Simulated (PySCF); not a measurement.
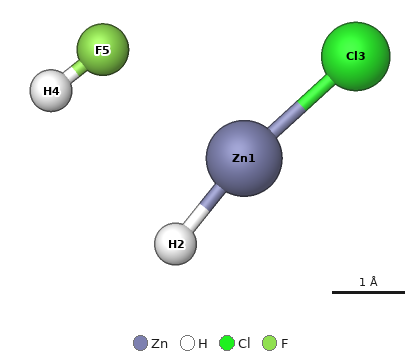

**Figure 1.** The structure as given in the input (ball-and-stick view, seen on its broad side; atoms are numbered from 1 in the order of the input). Sticks mark near contacts. Bond lengths as drawn: Cl–Zn 2.11 Å, F–H 0.92 Å and H–Zn 1.53 Å.

**Single-point calculation, with input and output: ZnH2ClF**

ZnH2ClF, computed with RKS B3LYP-D4/6-31G, density fitting (PySCF 2.14.0).

The geometry is the reactant side of a reaction. The reaction was set up to form Zn1–F5 and H2–H4 and to break Zn1–H2 and H4–F5 (atoms counted from 1 in the order of the input); sticks are drawn by distance alone. The run did not end well. The geometry comes from this level: PBE0-D4/def2-TZVP.

Input
```python
import json, numpy as np
from pyscf import gto, scf, dft, mp, cc
EV, BOHR = 27.211386245988, 0.529177210903
mol = gto.M(atom="""
Zn -0.677229 -0.433972 -0.582170
H -0.211926 -1.723253 0.102103
Cl -1.520725 1.149045 -1.692695
H 1.360334 0.176804 1.337226
F 0.953630 0.826184 0.820197
""", basis="6-31g", charge=0, spin=0, max_memory=8670, verbose=0)
def mean_field(mol, dm=None):
    mf = dft.RKS(mol, xc="b3lypg").density_fit()
    mf.conv_tol = 1e-9; mf.grids.level = 4
    mf.kernel(dm0=dm)
    if not mf.converged: mf = mf.newton().run(mf.mo_coeff, mf.mo_occ)
    assert mf.converged
    return mf
def d4(mol):
    from pyscf.dispersion.dftd4 import DFTD4Dispersion
    real = gto.M(atom=[(mol.atom_pure_symbol(i), mol.atom_coord(i)) for i in range(5)], unit='B', charge=mol.charge, spin=None, basis='def2-svp', verbose=0)
    r = DFTD4Dispersion(real, xc="b3lyp", atm=True).get_dispersion(grad=True); return r["energy"], r["gradient"]
def energy_and_gradient(mol, dm=None):
    mf = mean_field(mol, dm); e, g = d4(mol)
    return mf, (mf.e_tot + e) * EV, (mf.nuc_grad_method().kernel()[:5] + g) * EV / BOHR
out = {}
mf = mean_field(mol); e = d4(mol)[0]
out.update(energy=(mf.e_tot + e) * EV, converged=True, dispersion=e * EV)
out['s2'] = mf.spin_square()[0]; out['nelec'] = mol.nelec
print(f"Total energy {out['energy']:.6f} eV, <S^2> {out['s2']:.4f}")
json.dump(out, open("out.json", "w"), default=float)
```

Hardware: 4 threads of Arm Neoverse V2, 23 GiB of memory available, shared host.

Launched with:
```bash
OMP_NUM_THREADS=4 python run.py
```

The program's output
```
Some elements are not found in the specified auxiliary basis set cc-pvdz-jkfit.
To proceed, you can generate even-tempered Gaussian (ETB) functions for the missing elements.
Three routines are available for this system:
1. PySCF's built-in basis generation function
    mf.with_df.auxbasis = pyscf.df.make_auxbasis(mol)
2. ORCA recommended AutoAux ETB
    mf.with_df.auxbasis = pyscf.df.autoaux(mol)
3. Gaussian package recommended ETB
    mf.with_df.auxbasis = pyscf.df.autoabs(mol)

pyscf.lib.exceptions.BasisNotFoundError: Basis set not found for Zn

During handling of the above exception, another exception occurred:

KeyError: 'Basis set cc-pvdz-jkfit does not exist'

During handling of the above exception, another exception occurred:

pyscf.lib.exceptions.BasisNotFoundError: Basis set not found for Zn in cc-pvdz-jkfit
```

What the run reported

```csv
quantity,value
outcome,ended with an error
wall time,0.8 s (CPU time 1.1 s)
peak memory,0.29 GiB
```

The run ended with an error.
